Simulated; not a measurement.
## Electronic structure of Cl$_{3}$GeH in real space

Input

```
crystal:
  periodic: [false, false, false]
  atoms:
    - { symbol: Ge, position_ang: [0.0, 0.0, 0.0] }
    - { symbol: Cl, position_ang: [0.0, 0.0, 2.22] }
    - { symbol: Cl, position_ang: [2.0935, 0.0, -0.7393] }
    - { symbol: H, position_ang: [-0.73, 1.2648, -0.5162] }
    - { symbol: Cl, position_ang: [-1.0456, -1.8115, -0.7393] }
basis:
  gaussian: { orbitals: def2-SVP }
hamiltonian:
  xc: pbe
relax:
  f_tol: 0.02
  max_steps: 40
output:
  orbitals: {}
```

Run with:

```sh
dft run input.yaml --threads 1 --pin off --max-ram 2048MiB --backend cpu --events-out ev --progress --plain --runs-dir out
```

The fields are those of the run's last geometry, not of the input's.

Method: RKS PBE/def2-SVP.

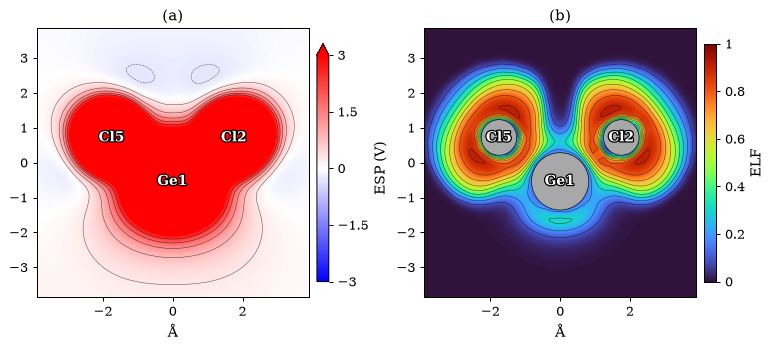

Figure 1. (a) electrostatic potential; (b) ELF on the plane of atoms Cl2, Ge1 and Cl5. Grey discs cover the atomic cores in the ELF map.

Question: Interpret the plot.

Answer: The section cuts through Ge and Cl sites.
Ge–Cl (2.16 Å): the ELF peaks at about 0.80 in the valence shell of Cl, 0.9 Å from its nucleus, and is about 0.65 at the midpoint.
The ELF also peaks beside Cl2 and Cl5, away from the bonds: lone-pair regions.
In this plane, outside the dense part of the molecule, the potential is most negative (−0.3 V) near Cl2 and Cl5.

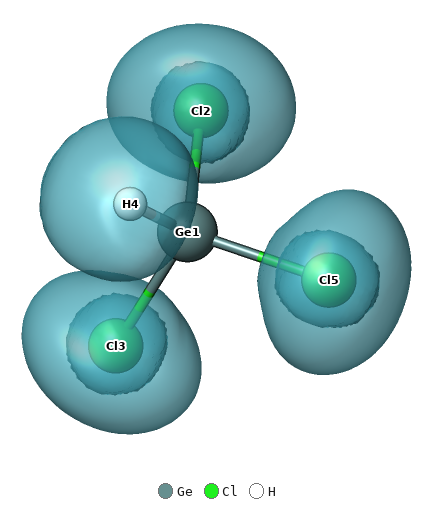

Figure 2. Isosurface of the electron localisation function at 0.75 (cyan), seen at a tilt. Only the valence region is drawn (cores and ρ < 0.01 e/Å³ removed).

Question: Identify the bonds, lone pairs and shells in this picture.

Answer: The surface consists of one region around a hydrogen nucleus and three regions wrapped around Cl (the valence shell of each).


 Ge–H (1.54 Å): the ELF climbs to about 1 towards the hydrogen.

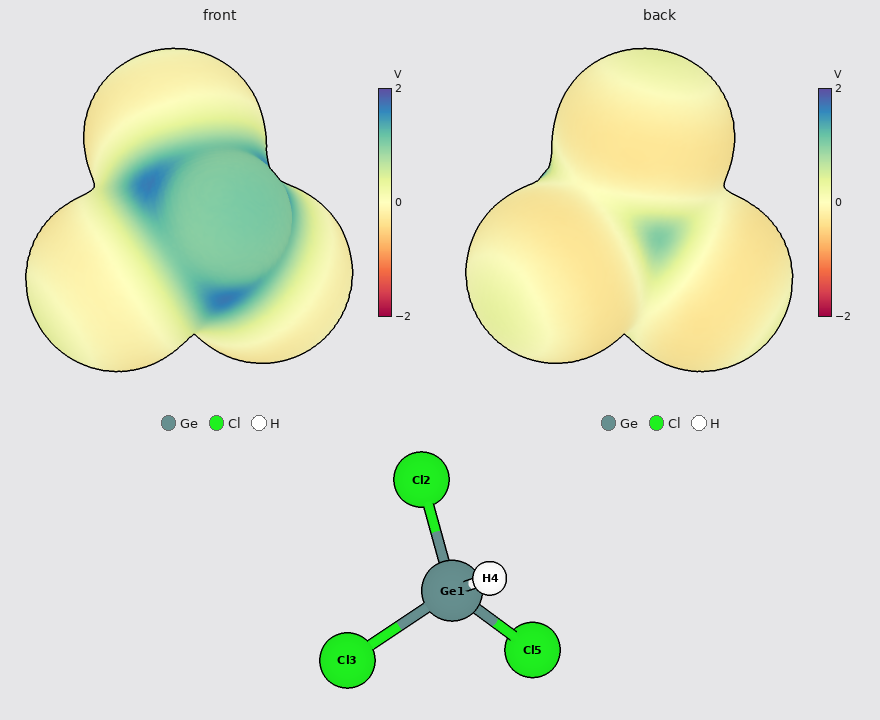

Figure 3. The electrostatic potential painted on the density surface at 0.002 e/bohr³, seen from the front and from behind; the colour scale runs from red (negative) to blue (positive). The bare structure is drawn below in the same view.

Question: Describe the electrostatic potential map.

Answer: The most negative region (about −0.3 V, or −7 kcal/mol for a unit charge) lies over Cl2, Cl3 and Cl5, the most positive (about +1.6 V, or +37 kcal/mol for a unit charge) over Ge1. Cl2 shows a σ-hole: about +0.3 V at the tip opposite its bond, against about −0.2 V on its flanks. Cl3 shows a σ-hole: about +0.3 V at the tip opposite its bond, against about −0.2 V on its flanks. Cl5 shows a σ-hole: about +0.3 V at the tip opposite its bond, against about −0.2 V on its flanks.

Time and hardware: the PBE/def2-SVP relaxation behind this (5 atoms in its input) took 11 s of wall time on one thread of Arm Neoverse V2, with a peak memory of 0.13 GiB. The host was shared, so the time is rough. The program was a development build.
